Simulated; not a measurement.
# Atoms in SrZrO₃

SrZrO₃, trigonal, space group R3̄c (No. 167), a = 5.809 Å and c = 14.097 Å. This is the relaxed structure, by PBEsol.

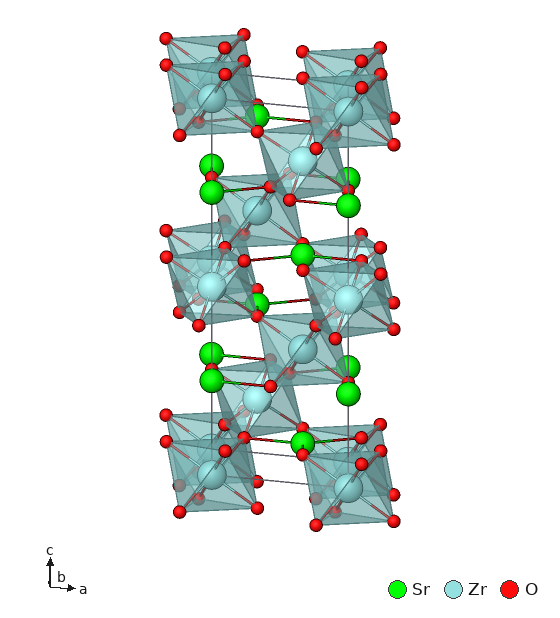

The Zr atoms sit inside the shaded polyhedra. The frame is the conventional cell. Atoms beyond the cell are drawn where they complete the neighbours of those inside.

Around each Sr lie three O, in a flat triangle, 2.50 Å away. Around each Zr lie six O, at the corners of an octahedron, 2.09 Å away. The ZrO₆ octahedra share corners with one another. Each O is bound to one Sr and two Zr. Taken together, the bonds run through the whole crystal in three dimensions.

The conventional cell holds 6 formula units in 411.9 Å³, which makes a density of 5.49 g/cm³. The structure was constructed for the calculation and doesn't come from an experiment.

The run (cell relaxation, PBEsol, SrZrO3, 10 atoms, k-mesh 6×6×6, cutoff 420 eV) took 9 s on 4 threads of Arm Neoverse V1, shared host.
